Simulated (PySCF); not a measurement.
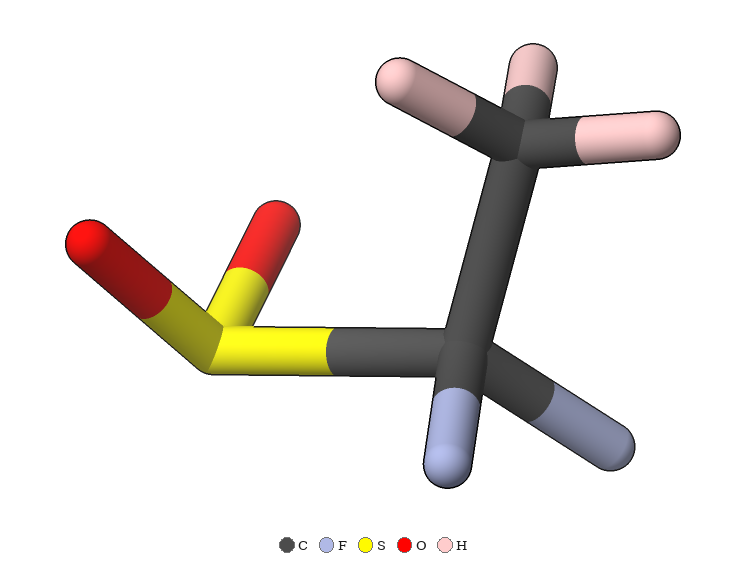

The picture shows a molecular structure as a stick model.

The species has charge −1 and is a spin singlet. The computed structure is the end point of a GFN2-xTB optimisation. No frequency run is at hand to confirm it as a minimum.

Which formula does it have?

Answer. C₂H₃F₂O₂S⁻, 10 atoms: 2 carbon, 3 hydrogen, 2 fluorine, 2 oxygen and 1 sulfur.

Count the bonded pairs by element.

Answer. 3 C–H, 2 C–F, 2 O–S, 1 C–C, 1 C–S.

Give a SMILES string for it.

Answer. CC(F)(F)[S@](=O)[O-]

Does it have rings?

Answer. It has no ring.

More results for the same structure follow; atom numbers are the same in all pictures, views and colours differ.

### Symmetry

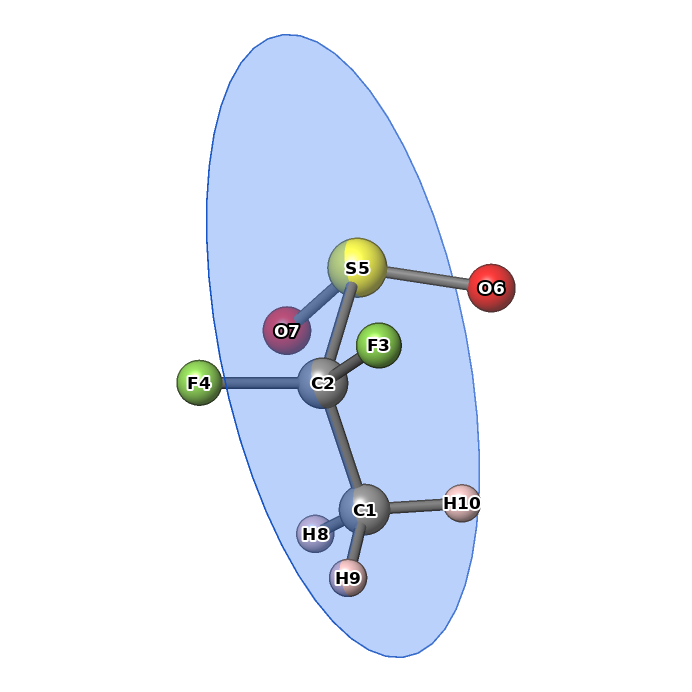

A disc through the centre of mass is drawn in. Depth is shown by fading: the farther an atom, the more it takes the colour of the background. No frequency run is at hand to confirm it as a minimum.

Is the plane of the disc a mirror plane of the structure?

Answer. Yes. The reflection leaves C1, C2, S5, H9 in place and moves F3 ↔ F4; O6 ↔ O7; H8 ↔ H10. The point group is Cs.

### Quadrupole coupling

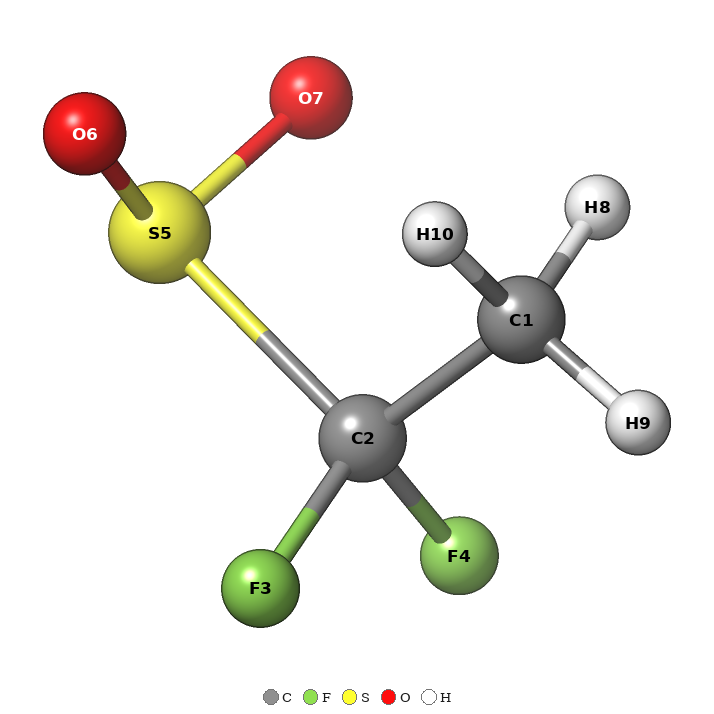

No frequency run is at hand to confirm it as a minimum. Electric field gradients from the ground-state density, PBE0/pcSseg-1 (PySCF 2.14.0), non-relativistic apart from any core potentials.

Give the largest field-gradient component, the quadrupole coupling constant and the asymmetry for 33S at S5 (Q = −67.81 mb), 17O at O6 (Q = −25.6 mb), 2H at H8 (Q = 2.86 mb), 2H at H9 (Q = 2.86 mb).

| atom | V_zz (a.u.) | e²qQ/h (MHz) | η |
| --- | --- | --- | --- |
| S5 | −2.022 | 32.2 | 0.31 |
| O6 | 1.327 | −7.98 | 0.44 |
| H8 | 0.310 | 0.209 | 0.02 |
| H9 | 0.316 | 0.212 | 0.01 |

### Charges

The questions are on ESP-fitted charges. No frequency run is at hand to confirm it as a minimum. Method: PBE0/pcSseg-1, gas phase (PySCF 2.14.0).

List the ESP-fitted charges.

```tsv
atom	value (e)
C1	−0.22
C2	0.26
F3	−0.22
F4	−0.23
S5	0.15
O6	−0.48
O7	−0.48
H8	0.09
H9	0.05
H10	0.09
```

### Electronic properties

No frequency run is at hand to confirm it as a minimum. Properties computed with PBE0/def2-SVPD, gas phase (PySCF 2.14.0).

Predict the main results.

- HOMO energy (Kohn–Sham orbital): −1.26 eV
- mean static polarisability: 66.0 bohr³

### Bond orders

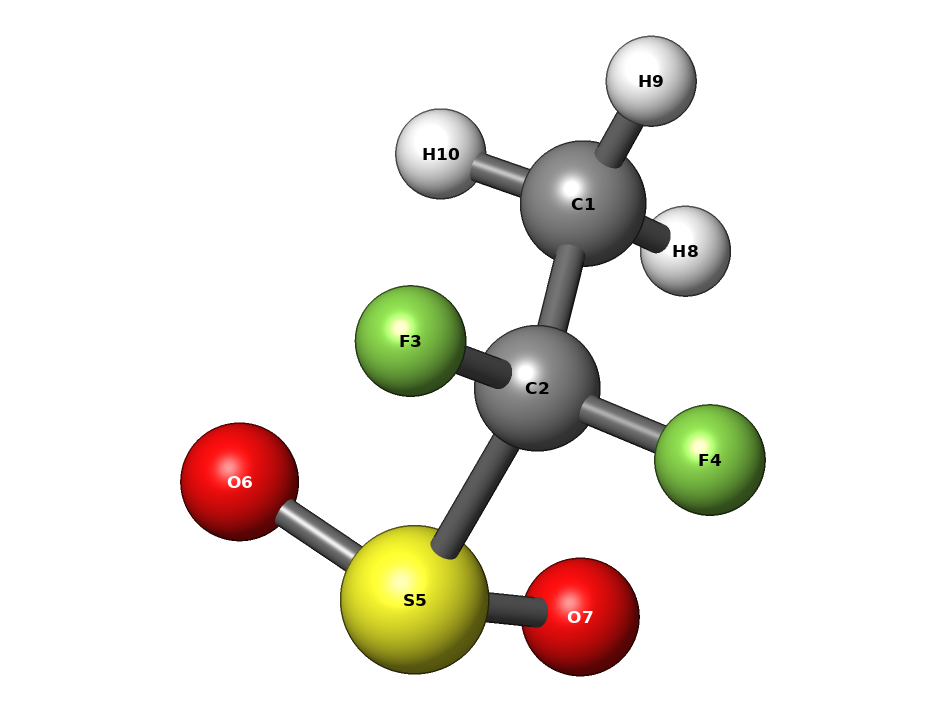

Every bond is drawn as one stick. No frequency run is at hand to confirm it as a minimum. Level of theory: PBE0/pcSseg-1 (PySCF 2.14.0).

Which bond has the highest Mayer bond order?

Answer. S5–O6 and S5–O7, 1.54, at a length of 1.481 Å.

List the Mayer bond orders of C1–C2, C1–H9, C1–H8, C2–F3, C2–S5, S5–O6 (one bond of each equivalent set).

| bond | Mayer order | length (Å) |
| --- | --- | --- |
| C1–C2 | 0.98 | 1.504 |
| C1–H9 | 0.96 | 1.091 |
| C1–H8 | 0.95 | 1.088 |
| C2–F3 | 0.89 | 1.382 |
| C2–S5 | 0.67 | 1.998 |
| S5–O6 | 1.54 | 1.481 |

Wall time of the runs with 10 atoms in the input: PBE0/pcSseg-1 NMR shielding, 20 s; TDDFT PBE0/def2-SVPD, 30 s. They ran on one thread of Arm Neoverse V1. The times give a sense of scale, and aren't a controlled comparison. The hosts were shared, so the times are rough.
